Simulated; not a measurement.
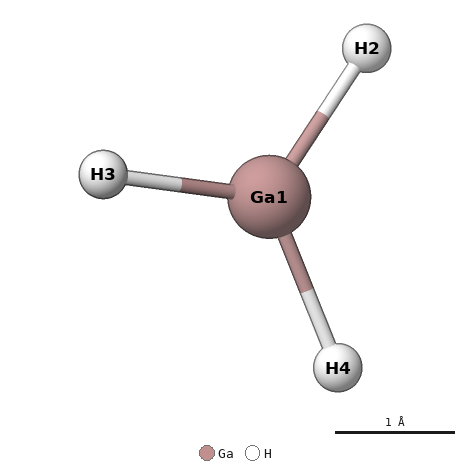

Atoms carry their numbers in the input. The geometry was computed by an optimisation with PBE0-D4/def2-TZVP.

Give these bond angles: H2–Ga1–H3.

```json
{"angle": "H2–Ga1–H3", "degrees": "120.0"}
```

Time and hardware: the PBE0-D4/def2-TZVP relaxation behind this (4 atoms in its input) took 1.4 s of wall time on 4 threads of Arm Neoverse V2. The host was shared, so the time is rough. The program was a development build.
